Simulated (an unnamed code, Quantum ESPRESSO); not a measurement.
# Zn (P6_3/mmc): electron–phonon coupling with Quantum ESPRESSO, part 2 of 5

Each step names its level of theory.

So far. Step 2 (Tight relaxation): The largest force is now zero by symmetry and the largest stress component 0.0020 GPa. Step 3 (Second program, ground state): With these potentials, mesh and smearing the cell is at -0.42 GPa. The relaxed cell has a = 2.620, c = 5.204 Å (conventional setting).

**4. Second program, linear response: Fermi–Dirac smearing of 0.1 eV**

Level of this step: DFT PBE, scalar-relativistic, plane waves, GBRV ultrasoft pseudopotentials (Quantum ESPRESSO).

ph.x gives each mode's frequency and linewidth; λ of a mode follows from Gaussian double-delta sums over the k mesh, here at four widths.

File ph.in:

```
phonons and couplings
&inputph
   prefix = 'x'
   outdir = './tmp'
   tr2_ph = 1.0d-15
   fildyn = 'x.dyn'
   fildvscf = 'dvscf'
   ldisp = .true.
   nq1 = 3
   nq2 = 3
   nq3 = 1
   electron_phonon = 'simple'
   el_ph_ngauss = 0
   el_ph_sigma = 0.00734986
   el_ph_nsigma = 4
   alpha_mix(1) = 0.5
   amass(1) = 65.38
/
```

Command:

```
$ OMP_NUM_THREADS=1 mpirun -n 4 ph.x -nk 4 -in ph.in > ph.x.log
```

The log of the run:

```text
[banner, memory and clock lines left out]
Program PHONON v.7.5

     ./tmp/x.save/

     IMPORTANT: XC functional enforced from input :
     Exchange-correlation= PBE
                           (   1   4   3   4   0   0   0)
     Any further DFT definition will be discarded
     Please, verify this is what you really want

     G-vector sticks info

     Reading collected, re-writing distributed wavefunctions in ./tmp/

     Dynamical matrices for ( 3, 3, 1)  uniform grid of q-points
     (   3 q-points):
       N         xq(1)         xq(2)         xq(3)
       1   0.000000000   0.000000000   0.000000000
       2   0.000000000   0.384900179   0.000000000
       3   0.333333333   0.577350269   0.000000000

     Number and degeneracy of irreps per q-point
       N         xq(1)         xq(2)         xq(3)   N irreps
       1   0.000000000   0.000000000   0.000000000       4
        1   2   1   2
       2   0.000000000   0.384900179   0.000000000       6
     No degeneracy
       3   0.333333333   0.577350269   0.000000000       4
        1   1   2   2

     Saving dvscf to file. Distribute only q points, not irreducible representations.

     Calculation of q =    0.0000000   0.0000000   0.0000000

     phonons and couplings

     bravais-lattice index     =            4
     lattice parameter (alat)  =       4.9520  a.u.
     unit-cell volume          =     208.8340 (a.u.)^3
     number of atoms/cell      =            2
     number of atomic types    =            1
     kinetic-energy cut-off    =      52.0000  Ry
     charge density cut-off    =     416.0000  Ry
     convergence threshold     =      1.0E-15
     beta                      =       0.5000
     number of iterations used =            4
     Exchange-correlation= PBE
                           (   1   4   3   4   0   0   0)

     celldm(1)=    4.95197  celldm(2)=    0.00000  celldm(3)=    1.98580
     celldm(4)=    0.00000  celldm(5)=    0.00000  celldm(6)=    0.00000

     crystal axes: (cart. coord. in units of alat)
               a(1) = (  1.0000  0.0000  0.0000 )
               a(2) = ( -0.5000  0.8660  0.0000 )
               a(3) = (  0.0000  0.0000  1.9858 )

     reciprocal axes: (cart. coord. in units 2 pi/alat)
               b(1) = (  1.0000  0.5774 -0.0000 )
               b(2) = (  0.0000  1.1547  0.0000 )
               b(3) = (  0.0000 -0.0000  0.5036 )

     Atoms inside the unit cell:

     Cartesian axes

     site n.  atom      mass           positions (alat units)
        1  Zn     65.3800   tau(    1) = (   -0.00000    0.57735    0.49645  )
        2  Zn     65.3800   tau(    2) = (    0.50000    0.28868    1.48935  )

     Computing dynamical matrix for
                    q = (   0.0000000   0.0000000   0.0000000 )

     25 Sym.Ops. (with q -> -q+G )

     G cutoff =  258.3987  (  29889 G-vectors)     FFT grid: ( 36, 36, 64)
     G cutoff =  129.1994  (  10593 G-vectors)  smooth grid: ( 24, 24, 48)

     number of k points=    76  Fermi-Dirac smearing, width (Ry)=  0.0073

     PseudoPot. # 1 for Zn read from file:
     ./pseudo/Zn.upf
     Pseudo is Ultrasoft, Zval = 20.0
     Using radial grid of  943 points,  6 beta functions with:
                l(1) =   0
                l(2) =   0
                l(3) =   1
                l(4) =   1
                l(5) =   2
                l(6) =   2
     Q(r) pseudized with  8 coefficients,  rinner =    1.100   1.100   1.100
                                                       1.100   1.100

     Mode symmetry, D_6h(6/mmm) point group:

     Atomic displacements:
     There are    4 irreducible representations

     Representation     1      1 modes -  To be done

     Representation     2      2 modes -  To be done

     Representation     3      1 modes -  To be done

     Representation     4      2 modes -  To be done

     Alpha used in Ewald sum =   2.8000

     Representation #   1 mode #   1

     Self-consistent Calculation

     Pert. #  1: Fermi energy shift (Ry) =    -1.1565E-18     0.0000E+00

      thresh= 1.000E-02 alpha_mix =  0.500 |ddv_scf|^2 =  1.422E-03

     Pert. #  1: Fermi energy shift (Ry) =     5.7824E-19     0.0000E+00

      thresh= 3.771E-03 alpha_mix =  0.500 |ddv_scf|^2 =  4.855E-04

     Pert. #  1: Fermi energy shift (Ry) =    -7.2280E-20     0.0000E+00

      thresh= 2.203E-03 alpha_mix =  0.500 |ddv_scf|^2 =  1.894E-06

     Pert. #  1: Fermi energy shift (Ry) =     0.0000E+00     0.0000E+00

      thresh= 1.376E-04 alpha_mix =  0.500 |ddv_scf|^2 =  4.085E-09

     Pert. #  1: Fermi energy shift (Ry) =     0.0000E+00     0.0000E+00

      thresh= 6.392E-06 alpha_mix =  0.500 |ddv_scf|^2 =  7.585E-10

     Pert. #  1: Fermi energy shift (Ry) =     0.0000E+00     0.0000E+00

      thresh= 2.754E-06 alpha_mix =  0.500 |ddv_scf|^2 =  4.912E-12

     Pert. #  1: Fermi energy shift (Ry) =     0.0000E+00     0.0000E+00

      thresh= 2.216E-07 alpha_mix =  0.500 |ddv_scf|^2 =  5.533E-15

     Pert. #  1: Fermi energy shift (Ry) =     0.0000E+00     0.0000E+00

      thresh= 7.439E-09 alpha_mix =  0.500 |ddv_scf|^2 =  6.201E-16

     End of self-consistent calculation

     Convergence has been achieved

     Representation #   2 modes #   2   3

     Self-consistent Calculation

     Pert. #  1: Fermi energy shift (Ry) =     4.3368E-19    -7.6530E-42
     Pert. #  2: Fermi energy shift (Ry) =    -5.7824E-18     2.0567E-41

      thresh= 1.000E-02 alpha_mix =  0.500 |ddv_scf|^2 =  1.428E-05

     Pert. #  1: Fermi energy shift (Ry) =    -4.3368E-19     1.3775E-40
     Pert. #  2: Fermi energy shift (Ry) =    -2.3672E-18    -2.2959E-41

      thresh= 3.778E-04 alpha_mix =  0.500 |ddv_scf|^2 =  1.922E-06

     Pert. #  1: Fermi energy shift (Ry) =    -9.0350E-20    -2.4489E-40
     Pert. #  2: Fermi energy shift (Ry) =     2.7105E-20     6.9642E-40

      thresh= 1.386E-04 alpha_mix =  0.500 |ddv_scf|^2 =  3.240E-09

     Pert. #  1: Fermi energy shift (Ry) =    -1.8070E-20     5.7397E-42
     Pert. #  2: Fermi energy shift (Ry) =     9.0350E-20     2.3915E-43

      thresh= 5.692E-06 alpha_mix =  0.500 |ddv_scf|^2 =  8.762E-11

[...]
thresh= 9.361E-07 alpha_mix =  0.500 |ddv_scf|^2 =  8.167E-12

[...]
thresh= 2.858E-07 alpha_mix =  0.500 |ddv_scf|^2 =  1.351E-14

[...]
thresh= 1.162E-08 alpha_mix =  0.500 |ddv_scf|^2 =  1.326E-16

     End of self-consistent calculation

     Convergence has been achieved

     Representation #   3 mode #   4

     Self-consistent Calculation

[...]
thresh= 1.000E-02 alpha_mix =  0.500 |ddv_scf|^2 =  7.407E-05

[...]
End of self-consistent calculation

[...]
celldm(4)=   0.000000  celldm(5)=   0.000000  celldm(6)=   0.000000

     crystal axes: (cart. coord. in units of alat)
               a(1) = (   1.000000   0.000000   0.000000 )
               a(2) = (  -0.500000   0.866025   0.000000 )
               a(3) = (   0.000000   0.000000   1.985800 )

     reciprocal axes: (cart. coord. in units 2 pi/alat)
               b(1) = (  1.000000  0.577350 -0.000000 )
               b(2) = (  0.000000  1.154701  0.000000 )
               b(3) = (  0.000000 -0.000000  0.503575 )

     PseudoPot. # 1 for Zn read from file:
     ./pseudo/Zn.upf
     Pseudo is Ultrasoft, Zval = 20.0
     Using radial grid of  943 points,  6 beta functions with:
[...]
l(5) =   2
                l(6) =   2
     Q(r) pseudized with  8 coefficients,  rinner =    1.100   1.100   1.100
                                                       1.100   1.100

     atomic species   valence    mass     pseudopotential
     Zn               20.00    65.38000     Zn( 1.00)

     24 Sym. Ops., with inversion, found

   Cartesian axes

     site n.     atom                  positions (alat units)
         1        Zn     tau(   1) = (  -0.0000000   0.5773503   0.4964500  )
         2        Zn     tau(   2) = (   0.5000000   0.2886751   1.4893500  )

     number of k points=   248  Fermi-Dirac smearing, width (Ry)=  0.0073

     Number of k-points >= 100: set verbosity='high' to print them.

     Dense  grid:    29889 G-vectors     FFT dimensions: (  36,  36,  64)

     Smooth grid:    10593 G-vectors     FFT dimensions: (  24,  24,  48)

     The potential is recalculated from file :
     ./tmp/_ph0/x.q_3/x.save/charge-density

     Starting wfcs are   26 atomic +    5 random wfcs

     Band Structure Calculation
     Davidson diagonalization with overlap

     ethr =  2.50E-11,  avg # of iterations = 15.3

     End of band structure calculation

     Number of k-points >= 100: set verbosity='high' to print the bands.

     the Fermi energy is    13.1227 ev

     Writing config to output data dir ./tmp/_ph0/x.q_3/x.save/ :
     XML data file

     phonons and couplings

     bravais-lattice index     =            4
     lattice parameter (alat)  =       4.9520  a.u.
     unit-cell volume          =     208.8340 (a.u.)^3
     number of atoms/cell      =            2
     number of atomic types    =            1
     kinetic-energy cut-off    =      52.0000  Ry
     charge density cut-off    =     416.0000  Ry
     convergence threshold     =      1.0E-15
     beta                      =       0.5000
     number of iterations used =            4
     Exchange-correlation= PBE
                           (   1   4   3   4   0   0   0)

     celldm(1)=    4.95197  celldm(2)=    0.00000  celldm(3)=    1.98580
     celldm(4)=    0.00000  celldm(5)=    0.00000  celldm(6)=    0.00000

     crystal axes: (cart. coord. in units of alat)
               a(1) = (  1.0000  0.0000  0.0000 )
               a(2) = ( -0.5000  0.8660  0.0000 )
               a(3) = (  0.0000  0.0000  1.9858 )

     reciprocal axes: (cart. coord. in units 2 pi/alat)
               b(1) = (  1.0000  0.5774 -0.0000 )
               b(2) = (  0.0000  1.1547  0.0000 )
               b(3) = (  0.0000 -0.0000  0.5036 )

     Atoms inside the unit cell:

     Cartesian axes

     site n.  atom      mass           positions (alat units)
        1  Zn     65.3800   tau(    1) = (   -0.00000    0.57735    0.49645  )
        2  Zn     65.3800   tau(    2) = (    0.50000    0.28868    1.48935  )

     Computing dynamical matrix for
                    q = (   0.3333333   0.5773503   0.0000000 )

     12 Sym.Ops. (no q -> -q+G )

     G cutoff =  258.3987  (  29889 G-vectors)     FFT grid: ( 36, 36, 64)
     G cutoff =  129.1994  (  10593 G-vectors)  smooth grid: ( 24, 24, 48)

     number of k points=   248  Fermi-Dirac smearing, width (Ry)=  0.0073

     PseudoPot. # 1 for Zn read from file:
     ./pseudo/Zn.upf
     Pseudo is Ultrasoft, Zval = 20.0
     Using radial grid of  943 points,  6 beta functions with:
                l(1) =   0
                l(2) =   0
                l(3) =   1
                l(4) =   1
                l(5) =   2
                l(6) =   2
     Q(r) pseudized with  8 coefficients,  rinner =    1.100   1.100   1.100
                                                       1.100   1.100

     Mode symmetry, D_3h (-62m) point group:

     Atomic displacements:
     There are    4 irreducible representations

     Representation     1      1 modes -  To be done

     Representation     2      1 modes -  To be done

     Representation     3      2 modes -  To be done

     Representation     4      2 modes -  To be done

     Alpha used in Ewald sum =   2.8000

     Representation #   1 mode #   1

     Self-consistent Calculation

[...]
End of self-consistent calculation

     Convergence has been achieved

     Representation #   2 mode #   2

     Self-consistent Calculation

[...]
End of self-consistent calculation

     Convergence has been achieved

     Representation #   3 modes #   3   4

     Self-consistent Calculation

[...]
thresh= 8.156E-09 alpha_mix =  0.500 |ddv_scf|^2 =  1.013E-16

     End of self-consistent calculation

     Convergence has been achieved

     Representation #   4 modes #   5   6

     Self-consistent Calculation

      thresh= 1.000E-02 alpha_mix =  0.500 |ddv_scf|^2 =  2.387E-05

      thresh= 4.886E-04 alpha_mix =  0.500 |ddv_scf|^2 =  1.837E-06

      thresh= 1.355E-04 alpha_mix =  0.500 |ddv_scf|^2 =  4.775E-08

      thresh= 2.185E-05 alpha_mix =  0.500 |ddv_scf|^2 =  2.012E-10

      thresh= 1.418E-06 alpha_mix =  0.500 |ddv_scf|^2 =  7.128E-12

      thresh= 2.670E-07 alpha_mix =  0.500 |ddv_scf|^2 =  8.919E-14

      thresh= 2.987E-08 alpha_mix =  0.500 |ddv_scf|^2 =  7.541E-16

     End of self-consistent calculation

     Convergence has been achieved

     Number of q in the star =    2
     List of q in the star:
          1   0.333333333   0.577350269   0.000000000
          2  -0.333333333  -0.577350269   0.000000000

     Diagonalizing the dynamical matrix

     q = (    0.333333333   0.577350269   0.000000000 )

 **************************************************************************
     freq (    1) =       1.383240 [THz] =      46.139904 [cm-1]
     freq (    2) =       1.383240 [THz] =      46.139905 [cm-1]
     freq (    3) =       5.304767 [THz] =     176.947979 [cm-1]
     freq (    4) =       5.548167 [THz] =     185.066914 [cm-1]
     freq (    5) =       5.548167 [THz] =     185.066915 [cm-1]
     freq (    6) =       5.688120 [THz] =     189.735254 [cm-1]
 **************************************************************************

     Mode symmetry, D_3h (-62m) point group:

     freq (   1-   2) =         46.1  [cm-1]   --> E''
     freq (   3-   3) =        176.9  [cm-1]   --> A'_2
     freq (   4-   5) =        185.1  [cm-1]   --> E'
     freq (   6-   6) =        189.7  [cm-1]   --> A'_1

     Gaussian Broadening:   0.007 Ry, ngauss=   0
     DOS =  4.312504 states/spin/Ry/Unit Cell at Ef= 13.054221 eV
     double delta at Ef =117.318394
[...]
Gaussian Broadening:   0.015 Ry, ngauss=   0
     DOS =  2.335017 states/spin/Ry/Unit Cell at Ef= 13.107342 eV
     double delta at Ef = 30.412093
[...]
Gaussian Broadening:   0.022 Ry, ngauss=   0
     DOS =  2.081324 states/spin/Ry/Unit Cell at Ef= 13.148656 eV
     double delta at Ef = 18.655349
[...]
lambda(    5)=  0.1502   gamma=    9.19 GHz
     lambda(    6)=  0.1704   gamma=   10.96 GHz

     Gaussian Broadening:   0.029 Ry, ngauss=   0
     DOS =  2.212186 states/spin/Ry/Unit Cell at Ef= 13.170572 eV
     double delta at Ef = 17.844863
     lambda(    1)=  0.2741   gamma=    1.11 GHz
     lambda(    2)=  0.2741   gamma=    1.11 GHz
     lambda(    3)=  0.0040   gamma=    0.24 GHz
     lambda(    4)=  0.1297   gamma=    8.43 GHz
     lambda(    5)=  0.1297   gamma=    8.43 GHz
     lambda(    6)=  0.1383   gamma=    9.45 GHz
```

This step gave:

```yaml
highest_frequency_solved_or_plainly_interpolated: 194.6 cm⁻¹
omega_log_against_width: 14.82, 12.22, 10.77, 9.844 meV, at widths 0.1 to 0.4 eV
```

As ph.x prints them, no sum rule imposed; at the zone centre the sum is no linewidth. Double-delta sums:

```tsv
q1	q2	q3	star	mode	omega (meV)	lambda_q, sigma 0.1 eV	lambda_q, sigma 0.2 eV	lambda_q, sigma 0.3 eV	lambda_q, sigma 0.4 eV	half width at sigma 0.2 (meV)
0	0	0	1	1	-0.2139	0	0	0	0	0
0	0	0	1	2	-0.2139	0	0	0	0	0
0	0	0	1	3	0.722	0	0	0	0	0
0	0	0	1	4	7.392	0.0719	0.0424	0.0331	0.0374	0.001241
0	0	0	1	5	7.392	0.0719	0.0424	0.0331	0.0374	0.001241
0	0	0	1	6	14.57	0.0165	0.0071	0.0142	0.0397	8.27e-4
0	0.3333	0	6	1	4.74	0.4462	0.2431	0.1518	0.1431	0.002936
0	0.3333	0	6	2	9.795	3.00e-4	7.00e-4	0.0214	0.1113	4.14e-5
0	0.3333	0	6	3	13.35	0.0016	8.00e-4	5.00e-4	7.00e-4	8.27e-5
0	0.3333	0	6	4	13.67	0.0152	0.0063	0.0033	0.0024	6.20e-4
0	0.3333	0	6	5	23.42	0.2415	0.1013	0.0556	0.0392	0.02994
0	0.3333	0	6	6	24.12	0.3496	0.1512	0.0862	0.0613	0.04744
0.3333	0.3333	0	2	1	5.721	0.0681	0.2064	0.2538	0.2741	0.003639
0.3333	0.3333	0	2	2	5.721	0.0681	0.2064	0.2538	0.2741	0.003639
0.3333	0.3333	0	2	3	21.94	0	0	0.001	0.004	0
0.3333	0.3333	0	2	4	22.95	0.5847	0.2474	0.1502	0.1297	0.07022
0.3333	0.3333	0	2	5	22.95	0.5847	0.2474	0.1502	0.1297	0.07022
0.3333	0.3333	0	2	6	23.52	0.6617	0.2812	0.1704	0.1383	0.08391
```

Mean over the q mesh without its centre; few wavevectors enter, so none of the widths can be taken as converged. The coupling constant λ, lambda by Gaussian width:

```tsv
Gaussian width (eV)	coupling constant λ, lambda
0.100	1.28
0.200	0.675
0.300	0.484
0.400	0.506
```

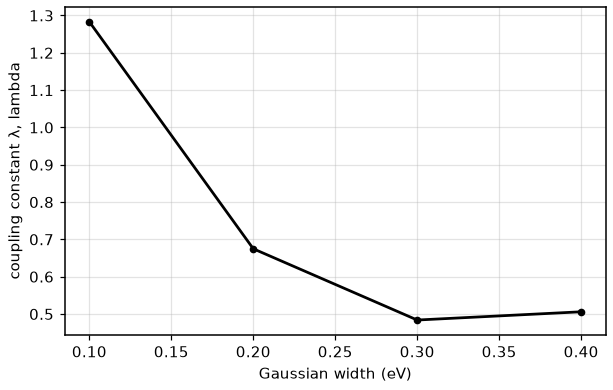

Coupling constant λ, lambda, plotted against Gaussian width.

λ runs from 1.28 at 0.1 eV to 0.506 at 0.4 eV.

(Continued in part 3 of 5.)

[Logs are printed without paths, hosts, clocks, repeated set-up lines and the standing remarks that a program may print on its own settings, such as how far it seeks lower states.]

[Hosts, paths, dates, database ids (printed as entryN), source tags and the programs' standing remarks are cut or masked in the printed files.]
